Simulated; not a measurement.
The calculation's input:

```
crystal:
  periodic: [false, false, false]
  atoms:
    - {symbol: Ga, position_ang: [0.753403, 1.587996, -0.547701]}
    - {symbol: Cl, position_ang: [1.687617, 3.423867, -1.080942]}
    - {symbol: N, position_ang: [1.535070, -0.037266, -1.051008]}
    - {symbol: C, position_ang: [2.727552, -0.016004, -1.908674]}
    - {symbol: Ga, position_ang: [0.849809, -1.642036, -0.478615]}
    - {symbol: Cl, position_ang: [1.700087, -3.557224, -0.837038]}
    - {symbol: N, position_ang: [-0.727501, -1.577406, 0.578149]}
    - {symbol: C, position_ang: [-1.324116, -2.827748, 1.001868]}
    - {symbol: Ga, position_ang: [-1.562677, 0.046156, 1.100296]}
    - {symbol: Cl, position_ang: [-3.246656, -0.093798, 2.390463]}
    - {symbol: N, position_ang: [-0.806771, 1.604680, 0.489583]}
    - {symbol: C, position_ang: [-1.422541, 2.895512, 0.823383]}
    - {symbol: H, position_ang: [2.447759, -0.040329, -2.987651]}
    - {symbol: H, position_ang: [3.320977, 0.907609, -1.750499]}
    - {symbol: H, position_ang: [3.379838, -0.893491, -1.721161]}
    - {symbol: H, position_ang: [-0.565220, -3.630686, 1.115458]}
    - {symbol: H, position_ang: [-1.921477, -2.709639, 1.929705]}
    - {symbol: H, position_ang: [-2.037207, -3.194801, 0.218913]}
    - {symbol: H, position_ang: [-0.658134, 3.693289, 0.923207]}
    - {symbol: H, position_ang: [-2.001649, 2.838107, 1.767547]}
    - {symbol: H, position_ang: [-2.128182, 3.223235, 0.024727]}
basis:
  gaussian: {orbitals: def2-TZVP, fitting: {mean_field: def2-universal-jkfit}, initial_orbitals: start.molden}
total_charge: 1
magnetization: {spin_polarized: true, initial_magnetization: 1}
hamiltonian: {xc: pbe0, dispersion: d4}
scf: {omitted_lower_state_checks: [starts]}
output: {orbitals: {seedname: orbitals}}
```

Run with:

```sh
dft run in.yaml --threads 2 --pin off --events-out ev --progress --plain --max-ram 32768MiB --backend cuda --devices 0, --max-vram 18GiB
```

Geometry: PBE-D4/def2-SVP.

Level of theory: UKS PBE0-D4/def2-TZVP.

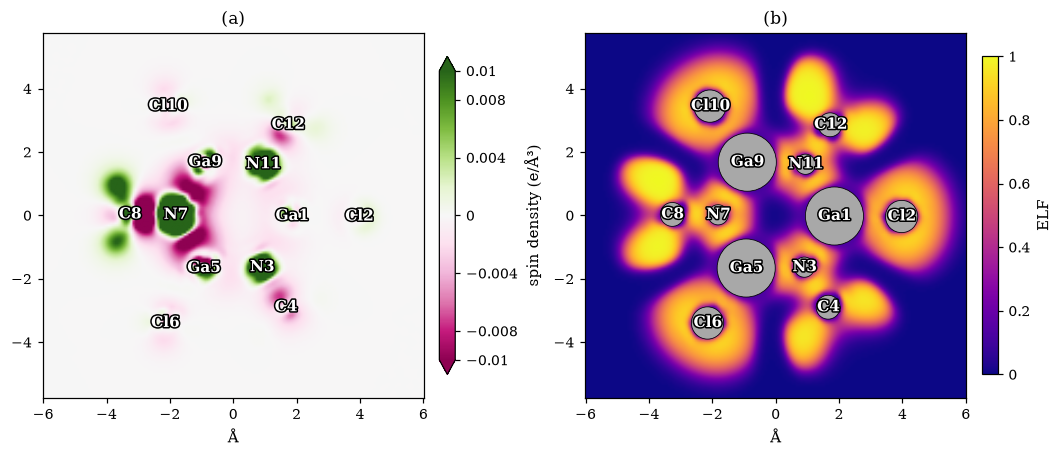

C₃H₉Cl₃Ga₃N₃ ((ClGaNMe)3 ring) (charge +1, doublet). (a) spin density (α minus β); (b) electron localisation function on the plane of atoms Ga1, N3 and Ga5. Grey discs cover the atomic cores in the ELF map.

What does the map show?

Answer.
- The section cuts through Ga, Cl, N and C sites.
- C–N (1.45 Å): the ELF peaks at about 0.90 between the atoms (a shared electron pair).
- Ga–N (1.84 Å): the ELF peaks at about 0.85 in the valence shell of N, 0.7 Å from its nucleus, and is about 0.35 at the midpoint.
- Ga–Cl (2.13 Å): the ELF peaks at about 0.80 in the valence shell of Cl, 0.9 Å from its nucleus, and is about 0.55 at the midpoint.
- Ga–N (1.90 Å): the ELF peaks at about 0.90 in the valence shell of N, 0.6 Å from its nucleus, and is about 0.35 at the midpoint.
- The ELF also peaks beside Cl6, Cl2 and Cl10, away from the bonds: non-bonding electrons, paired or unpaired.
- The unpaired spin (1 electron) lies mostly on N7 (about 0.6), N3 (about 0.1) and N11 (about 0.1), in electrons by Hirshfeld's partition.

Time and hardware: the PBE0-D4/def2-TZVP single point behind this (21 atoms in its input) took 9 s of wall time on one NVIDIA H100 GPU, with 2 threads of AMD EPYC 7R13. The host and GPU were shared, so the time is rough. The program was a development build.
